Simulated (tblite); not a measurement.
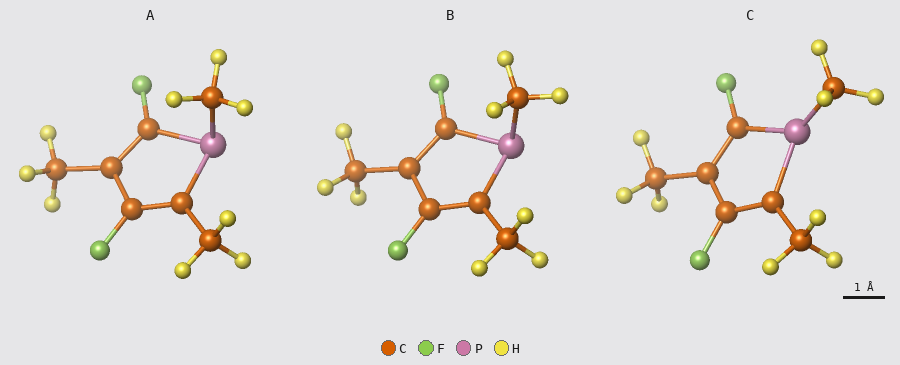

3 geometries from one relaxation of C₇H₉F₂P, in shuffled order. The picture is a ball-and-stick view, seen from a free direction.

The calculation used GFN2-xTB geometry optimisation, gas phase (tblite). 

Q: Put them in the order of the run, from the start to the converged end.

A: C, B, A. They are steps 0, 35, 138, at +1.551 eV, +0.069 eV relative to the last. An H atom moves most after the best rigid fit: 1.43 Å. Largest moves by element: H 1.43 Å, P 0.61 Å, C 0.61 Å, F 0.40 Å. Some distances before and after: C–P 1.928 → 1.825 Å, C–C 1.360 → 1.451 Å, C–H 1.126 → 1.090 Å, C–F 1.381 → 1.349 Å. Among the angles between lasting bonds that change: C–P–C 137.6° → 99.9°, C–P–C 120.7° → 100.2°, H–C–H 118.5° → 108.9°. Over 138 geometry steps the energy falls by 1.551 eV. Cost: 0.95 s on 1 thread of Arm Neoverse V2, with other jobs on the host.
